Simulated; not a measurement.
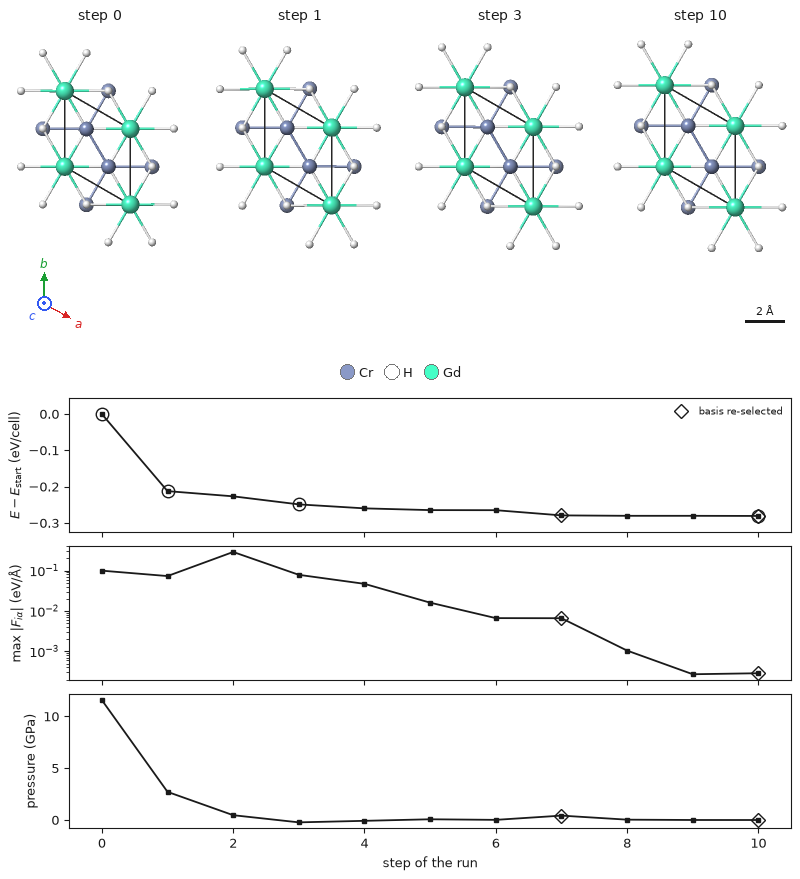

Frames of a relaxation of solid GdCr$_{2}$H$_{2}$ (a generated structure, set up in P6/mmm), marked on the history of the run. Style: ball-and-stick. Shown: the cell of the calculation, along the c axis.

The start is a swapped structure.

All numbers below come from DFT, PAW plane waves, PBE. Set-up: plane-wave cutoff 420 eV; k-point mesh 7 × 7 × 6; occupations fermi dirac; smearing width 0.1 eV; collinear spin; cell and atoms relaxed; at most 60 steps.

### What happens along the run?

A Cr atom moves most relative to the cell: 0.015 Å along [1 2 1]. By element the largest moves are Cr 0.015 Å, H 0.008 Å, Gd 0.006 Å. The drawn cell changes as follows: a 3.926 → 4.225 Å (+7.6 %), b 3.926 → 4.228 Å (+7.7 %), c 4.008 → 4.009 Å (0.0 %); the volume changes by +15.9 %. Near-neighbour distances that change, for instance: Cr–Cr 2.259 → 2.440 Å, Gd–H 2.262 → 2.441 Å, Cr–Cr 2.285 → 2.442 Å, Cr–Gd 3.010 → 3.159 Å. The space group (tolerance 0.01 Å) goes from P1 (No. 1) to P6/mmm (No. 191). The energy falls by 0.280 eV per cell of the calculation in 8 accepted moves (10 points after the start). The largest force component goes from 0.099 to 0.00029 eV/Å. The pressure goes from 11.58 to 0.00 GPa. The SCF was repeated twice at an unchanged geometry on a basis and grid sized afresh for the cell, which shifted the energy by 14.3 meV per cell of the calculation at most. The program noted that the start was displaced slightly to test its symmetry. Cost: 4.2 min on 2 threads of Intel(R) Xeon(R) 6975P-C (Granite Rapids), on a shared host, peak memory 0.83 GiB. From step 0 to 1: the Gd atom moves most (0.02 Å), volume +10.3 %, energy −0.212 eV per cell of the calculation. From step 1 to 3: the Gd atom moves most (0.02 Å), volume +4.2 %, energy −36.5 meV per cell of the calculation. From step 3 to 10: volume +0.9 %, energy −31.8 meV per cell of the calculation.
